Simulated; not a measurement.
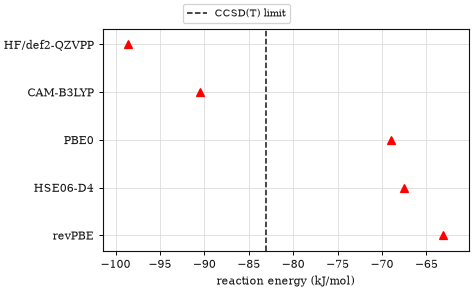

Electronic reaction energy of GaAlSi₂H₈ ([AlH2][SiH2][SiH2][GaH2]) + AlNH₄ ([NH2][AlH2]) → Al₂NH₅ ([AlH2][NH][AlH2]) + GaSi₂H₇ ([SiH3][SiH2][GaH2]) (SMILES in brackets) at several levels (functionals in def2-TZVPP unless a basis is named), isolated molecules at PBE0-D4 triple-zeta geometries, minima by their frequencies, no zero-point or thermal terms. The line is frozen-core CCSD(T) at the basis limit (MP2 extrapolated from triple and quadruple zeta, plus CCSD(T) less MP2 in a smaller set). No dispersion term is added to CAM-B3LYP, PBE0 and revPBE.

Q: Which level comes closest to the line (CCSD(T) limit), and which misses most?

A: Closest CAM-B3LYP (−90.5 kJ/mol), against −83.1 kJ/mol; farthest revPBE (−63.1 kJ/mol).

Q: What range do the values span, the line included?

A: From −98.6 kJ/mol (HF/def2-QZVPP) to −63.1 kJ/mol (revPBE).

Note: no scalar relativity up to krypton; outer-core shells are correlated without core-valence functions, which makes the correlated values less sure; one conformer of each flexible molecule.
